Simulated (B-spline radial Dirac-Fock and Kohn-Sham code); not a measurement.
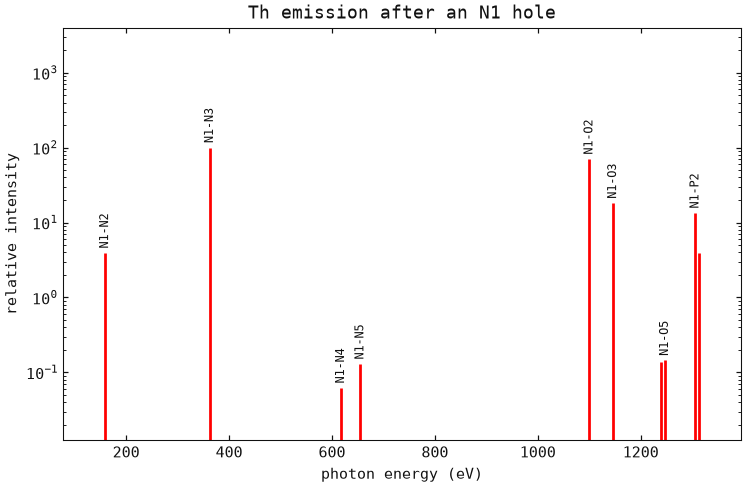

X-ray emission lines that fill an N1 (4s) hole, as sticks, on a logarithmic intensity axis. Multiplet splitting by the open shell is left out. System: neutral thorium, configuration [Rn] 5f2 6d2, which is not the ground configuration. Level of theory: independent-particle rates on relativistic LDA orbitals of the hole state (multipoles to L = 3), energies from Dirac–Fock ΔSCF; calculated with a radial B-spline solver. Widths ruled by Coster–Kronig decay come out up to twice the measured ones in this model.

### What multipole carries the N1-O5 line?

E2; it is forbidden as an electric dipole and holds 0.069 % of the emission.
